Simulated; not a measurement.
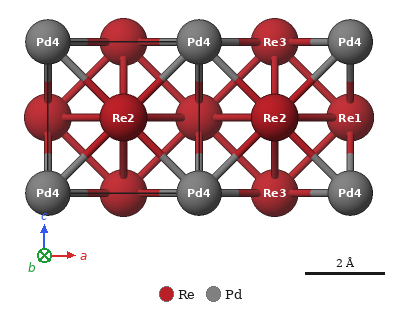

A crystal of Re$_{3}$Pd (built on the Cu3Au (L1_2)_221 type) (coarse preliminary run), before the relaxation. Style: ball-and-stick. Shown: the cell of the calculation, repeated 2 × 1 × 1 with one cell outlined, along the b axis.

Case: Cu3Au (L1_2) type (Pm-3m, No. 221).

Level of theory: DFT PBE, scalar-relativistic, plane waves, PAW.

Input
```yaml
crystal:
  lattice:
    - [3.8727608412, 0.0, 0.0]
    - [0.0, 3.8727608412, 0.0]
    - [0.0, 0.0, 3.8727608412]
  atoms:
    - { symbol: Re, position: [0.0, 0.5, 0.5] }
    - { symbol: Re, position: [0.5, 0.0, 0.5] }
    - { symbol: Re, position: [0.5, 0.5, 0.0] }
    - { symbol: Pd, position: [0.0, 0.0, 0.0] }
basis:
  ecutwfc: 420
kpoints:
  mp_grid: { grid: [4, 4, 4] }
hamiltonian:
  xc: pbe
scf:
  occupations: { method: gaussian, width: 0.1 }
  lower_state_search: "off"
output:
  forces: true
  stress: true
  eigenvalues: true
relax:
  adjacent_minimum: "off"
  f_tol: 0.04
  max_steps: 70
  cell: { stress_tol: 0.4 }
```

Launched with:
```bash
dft run input.yaml --threads 1 --pin off --max-ram 2560MiB --backend cpu --events-out ev --progress --plain --runs-dir out
```

### Where does the relaxation end?

The atoms keep their places relative to the cell (all moves are under 0.005 Å). Cell: a = b = c 3.873 → 3.896 Å (+0.6 %). Volume +1.8 %. Some distances before and after: Re1–Pd4 2.738 → 2.755 Å, Re1–Re2 2.738 → 2.755 Å. The space group stays Pm-3m (No. 221). After 2 accepted moves (5 points after the start) the energy has fallen by 4.9 meV per atom. All forces vanish by symmetry, so only the cell relaxes. The pressure goes from 6.11 to 0.00 GPa. The line search rejected the trial step at point 1 of the run. At 2 points the geometry stayed and the basis and grid were re-selected for the new cell (energy shift of 0.2 meV per atom at most each time). The run took 8.9 s on 1 thread of Arm Neoverse V2, with other jobs on the host, peak memory 0.31 GiB.

Final geometry:

```
Re Pd
1.0
     3.89600    0.00000    0.00000
     0.00000    3.89600    0.00000
     0.00000    0.00000    3.89600
Re Pd
3 1
Direct
  0.00000 0.50000 0.50000
  0.50000 0.00000 0.50000
  0.50000 0.50000 0.00000
  0.00000 0.00000 0.00000
```

Limits of the set-up: the k-point mesh is coarse for a cell with partly filled bands.
